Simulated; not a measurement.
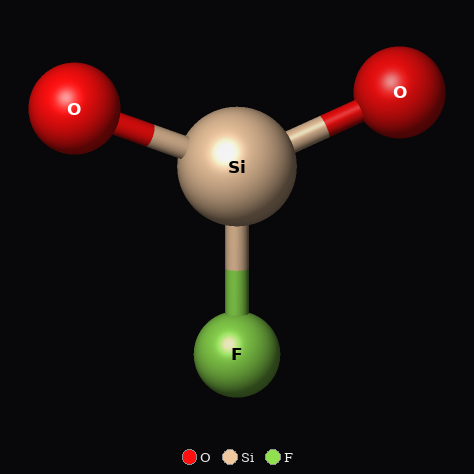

State: charge −1, singlet. The geometry was computed by an optimisation with PBE0-D4/def2-TZVPD. No frequency run is at hand to confirm it as a minimum. Properties computed with RKS PBE0-D4/def2-TZVPPD.

Predict the main results.

The species is SiO₂F⁻.
- HOMO energy (Kohn–Sham orbital): −2.40 eV

A run of the PBE0-D4/def2-TZVPPD calculation behind this (4 atoms in its input) took 2 s of wall time on 2 threads of Arm Neoverse V1. The host was shared with other jobs. The program was a development build.
